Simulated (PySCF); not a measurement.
## Run report: C5H8O3, NMR shielding calculation

- system: C5H8O3 (4-ethyl-1,3-dioxolan-2-one)
- method: GIAO PBE0/pcSseg-1 NMR shielding, non-relativistic, gas phase (PySCF 2.14.0)

The geometry comes from this level: GFN2-xTB, NEB image 2 of 0 to 8. It belongs to a series of runs on one base structure; here: NEB image 2 of 0 to 8. Figures and captions count atoms from 1; the log counts them from 0 in places.

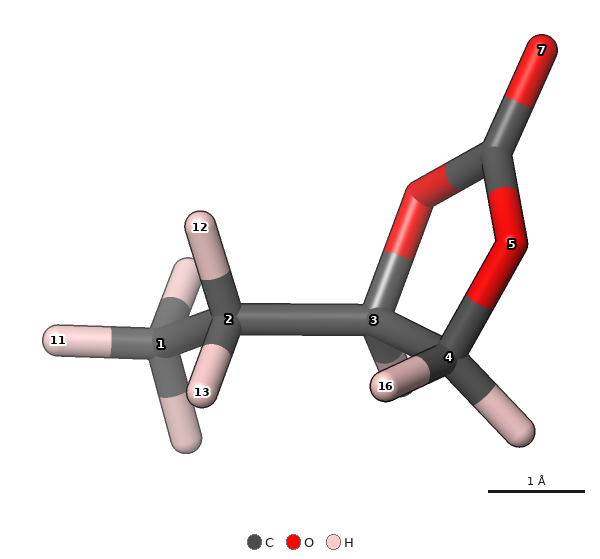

Figure 1. The structure (stick view, seen at a tilt; atoms are numbered from 1 in the order of the input). Bond lengths as drawn: C–C 1.52 to 1.55 Å, C–H 1.09 to 1.10 Å and C–O 1.19 to 1.42 Å.

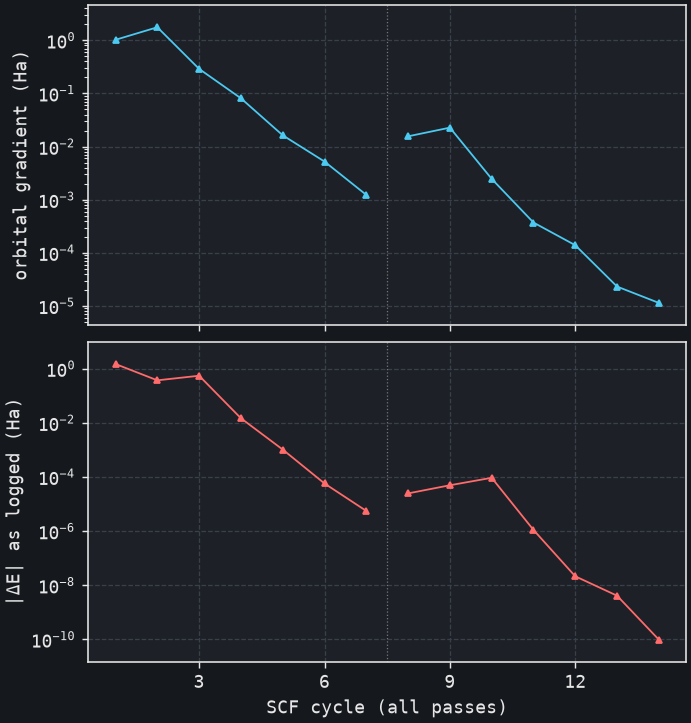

Figure 2. Convergence of the self-consistent field: orbital gradient and size of the energy change against the SCF cycle. The dotted line marks the change from a coarse to the final integration grid. The first 7 cycles use a coarse grid, the final grid takes over at cycle 8, and the field converges after 14 cycles in all.

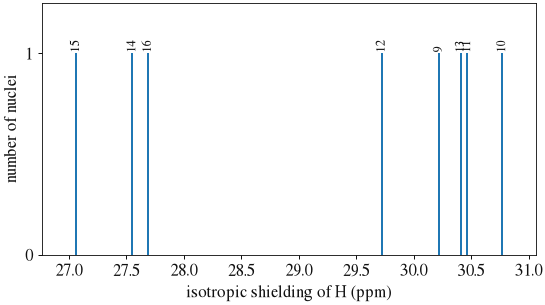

Figure 3. Isotropic shieldings of the hydrogen nuclei in this fixed geometry, labelled by atom number; shielding grows to the right, so chemical shift grows to the left. The least shielded is H15 (27.1 ppm), the most shielded H10 (30.8 ppm).

The input that produced these results follows, with the program's output.

### The input
```
{"job": {"kind": "nmr", "xc": "PBE0", "basis": "pcSseg-1", "pop": false}, "charge": 0, "multiplicity": 1}
C      2.230100     0.372200    -0.144700
C      0.836500     0.121500    -0.705400
C     -0.161500    -0.239400     0.402000
C     -1.351300    -1.104900    -0.071400
O     -2.469300    -0.250800     0.048400
C     -2.115700     0.904500     0.641400
O     -2.870500     1.782500     0.894700
O     -0.801000     0.927600     0.905000
H      2.207200     1.170400     0.591500
H      2.606200    -0.530600     0.331300
H      2.915200     0.651000    -0.940800
H      0.476200     1.012100    -1.222900
H      0.879400    -0.696800    -1.425600
H      0.370000    -0.708500     1.236400
H     -1.504900    -1.984600     0.563200
H     -1.254300    -1.417500    -1.114600
```

The first line tells a small driver script what to run in PySCF; the rest is the geometry in Å.

Launched with:
```bash
OMP_NUM_THREADS=1 python <driver script> task.json out
```

### The program's output
```
coarse grid: 13648 points
cycle   1  E = -420.2477488985  dE =  1.484e+00  |g| = 1.024e+00  |ddm| = 3.497e+00
cycle   2  E = -419.8769890313  dE =  3.708e-01  |g| = 1.764e+00  |ddm| = 1.595e+00
cycle   3  E = -420.4253343453  dE = -5.483e-01  |g| = 2.901e-01  |ddm| = 1.122e+00
cycle   4  E = -420.4400813916  dE = -1.475e-02  |g| = 8.120e-02  |ddm| = 2.153e-01
cycle   5  E = -420.4411106530  dE = -1.029e-03  |g| = 1.635e-02  |ddm| = 4.346e-02
cycle   6  E = -420.4411681305  dE = -5.748e-05  |g| = 5.239e-03  |ddm| = 1.471e-02
cycle   7  E = -420.4411736915  dE = -5.561e-06  |g| = 1.235e-03  |ddm| = 4.015e-03
final grid: 132640 points
cycle   8  E = -420.5219813934  dE = -2.472e-05  |g| = 1.563e-02  |ddm| = 2.689e-02
cycle   9  E = -420.5219320162  dE =  4.938e-05  |g| = 2.277e-02  |ddm| = 2.273e-02
cycle  10  E = -420.5220251451  dE = -9.313e-05  |g| = 2.474e-03  |ddm| = 1.379e-02
cycle  11  E = -420.5220262514  dE = -1.106e-06  |g| = 3.729e-04  |ddm| = 1.521e-03
cycle  12  E = -420.5220262728  dE = -2.141e-08  |g| = 1.396e-04  |ddm| = 3.171e-04
cycle  13  E = -420.5220262770  dE = -4.112e-09  |g| = 2.327e-05  |ddm| = 1.070e-04
cycle  14  E = -420.5220262771  dE = -9.777e-11  |g| = 1.146e-05  |ddm| = 2.423e-05
converged SCF energy = -420.5220262771

GIAO shielding tensors (ppm)
atom      isotropic    diamagn.    paramagn.     s11        s22        s33       span
  0 C      170.766     246.327     -75.561    155.182    171.114    186.001     30.818
  1 C      149.341     248.615     -99.274    130.382    144.436    173.205     42.823
  2 C      106.310     247.973    -141.664     82.223     97.195    139.510     57.287
  3 C      113.451     249.189    -135.738     85.110    102.406    152.837     67.727
  4 O      187.592     395.874    -208.283     47.819    196.932    318.024    270.205
  5 C       27.724     247.855    -220.132    -60.279     24.298    119.151    179.430
  6 O       37.845     395.308    -357.464   -125.095    -75.082    313.710    438.805
  7 O      165.963     400.320    -234.357     48.479    197.413    251.996    203.517
  8 H       30.217      29.583       0.634     25.613     29.260     35.777     10.164
  9 H       30.767      29.661       1.106     26.687     28.842     36.773     10.086
 10 H       30.462      28.022       2.441     25.774     27.568     38.045     12.271
 11 H       29.719      31.789      -2.070     25.799     30.013     33.345      7.546
 12 H       30.408      32.263      -1.855     25.210     30.782     35.231     10.021
 13 H       27.549      32.642      -5.092     24.382     27.379     30.888      6.506
 14 H       27.059      29.564      -2.505     23.149     26.086     31.944      8.795
 15 H       27.685      30.769      -3.084     24.101     27.541     31.413      7.312
```

### Results in brief

| quantity | value |
| --- | --- |
| outcome | converged |
| total energy | −420.522026 hartree |
| HOMO | −8.53 eV |
| LUMO | 0.99 eV |
| dipole moment | 5.76 D |
| isotropic shielding, C | 27.7 to 170.8 ppm |
| isotropic shielding, O | 37.8 to 187.6 ppm |
| isotropic shielding, H | 27.1 to 30.8 ppm |
| hardware | 1 CPU thread, shared host |
| wall time | 34 s |
| peak memory | 0.81 GiB |

Hardware: one thread of Arm Neoverse N1. The machine was shared with other jobs.
